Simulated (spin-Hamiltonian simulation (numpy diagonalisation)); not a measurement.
# Cr³⁺ at 9.4 and 94 GHz

Powder spectra of Cr³⁺, simulated with one spin Hamiltonian at two microwave frequencies and drawn against g in place of the field. Parameters: spin S = 3/2; g = 1.9786; D = 489 MHz; E = 48.9 MHz; A(⁵³Cr) = 52.7 MHz for the 9.5 % of Cr atoms that are ⁵³Cr; two neighbouring C atoms with an isotropic coupling of 27.3 MHz and a dipolar one of 3.50 MHz to ¹³C. The lines are 1.5 mT wide (peak to peak).

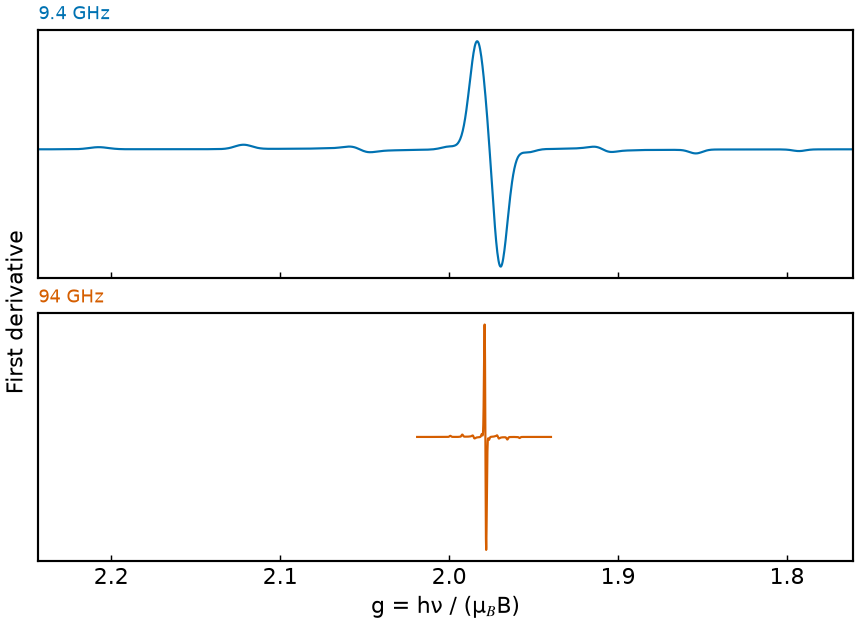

With the field along z, the zero-field splitting spreads the three transitions over 71 mT at every frequency. On the g scale this interval shrinks as the frequency grows, and the spectrum draws together. Only 9.5 % of Cr atoms are ⁵³Cr, so the hyperfine coupling hardly shows.
